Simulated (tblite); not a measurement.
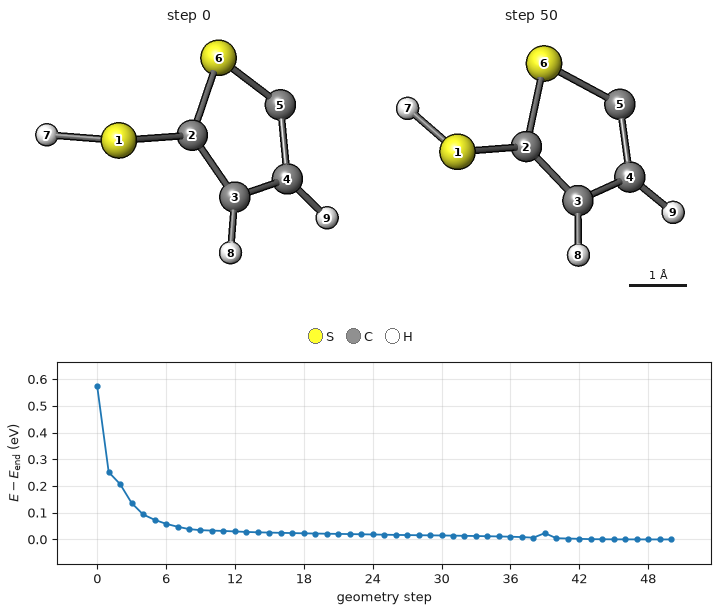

First and last geometry of a relaxation of C$_{4}$H$_{3}$S$_{2}$ (multiplicity 2), with the history of the run. The picture is a ball-and-stick view, seen at a tilt.

Computed with GFN2-xTB geometry optimisation, gas phase (tblite). 

Q: What do the curves and the structures tell?

A: It converged. Over 50 geometry steps the energy falls by 0.574 eV. H7 moves most after the best rigid fit: 0.58 Å. Largest moves by element: H 0.58 Å, S 0.31 Å, C 0.25 Å. Some distances before and after: C5–S6 1.570 → 1.696 Å, S1–H7 1.402 → 1.334 Å, S1–C2 1.800 → 1.747 Å, C3–C4 1.381 → 1.421 Å. Among the angles between lasting bonds that change: C2–S1–H7 113.3° → 96.3°, S1–C2–S6 127.4° → 121.9°, S1–C2–C3 121.6° → 126.1°. Among other motions, torsion angles change about S1–C2 by about 35°. Cost: 0.25 s on 1 thread of Arm Neoverse V1, with other jobs on the host.
